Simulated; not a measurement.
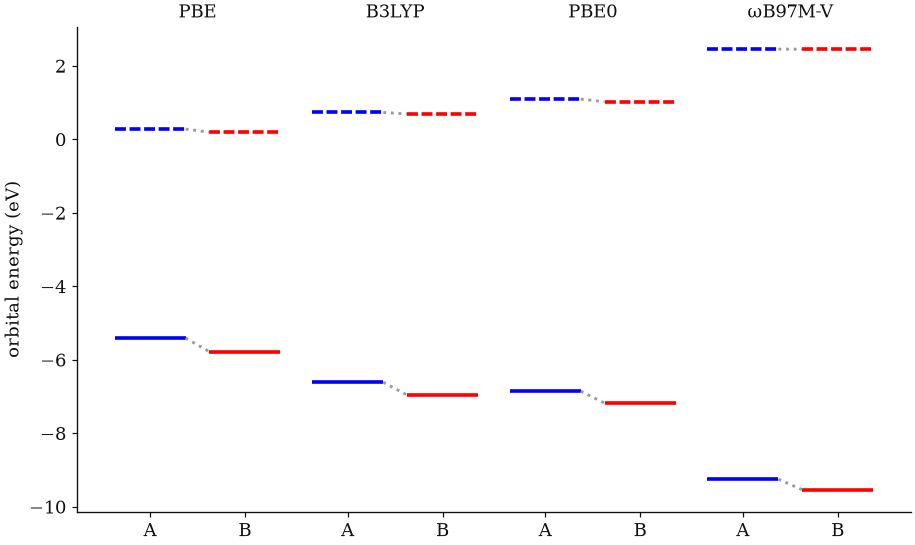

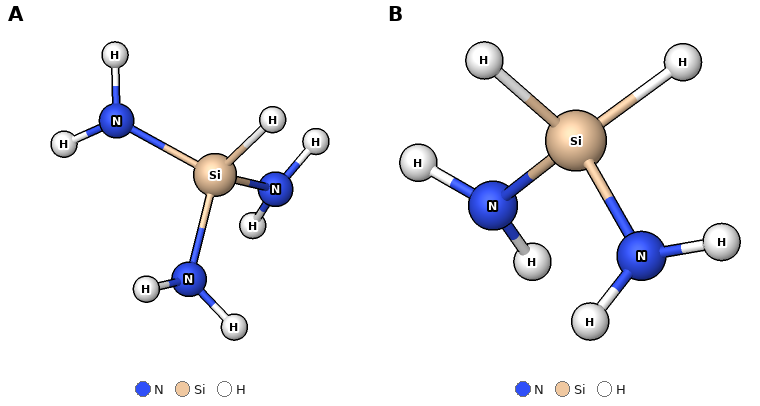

One change: A, SiN₃H₇ (SMILES N[SiH](N)N), becomes B, SiN₂H₆ (SMILES N[SiH2]N). NH₂ on Si is replaced by H. HOMO (solid) and LUMO (dashed) computed in def2-TZVPP at PBE0-D4/def2-TZVP geometries, both minima by their frequencies, gas phase. Empty levels above zero depend strongly on the basis.

**What does the change do to HOMO and LUMO?**

PBE: the HOMO falls by 0.37 eV, the LUMO falls by 0.08 eV, and the separation goes from 5.69 to 5.97 eV. B3LYP: the HOMO falls by 0.35 eV, the LUMO falls by 0.04 eV, and the separation goes from 7.34 to 7.65 eV. PBE0: the HOMO falls by 0.33 eV, the LUMO falls by 0.07 eV, and the separation goes from 7.95 to 8.20 eV. ωB97M-V: the HOMO falls by 0.28 eV, the LUMO hardly moves, and the separation goes from 11.71 to 11.99 eV.

**Do the functionals agree on the effect?**

They agree on the direction for both levels; the HOMO shift lies between −0.37 and −0.28 eV and the LUMO shift between −0.08 and 0.00 eV, while the separations themselves differ by up to 6.0 eV between functionals.
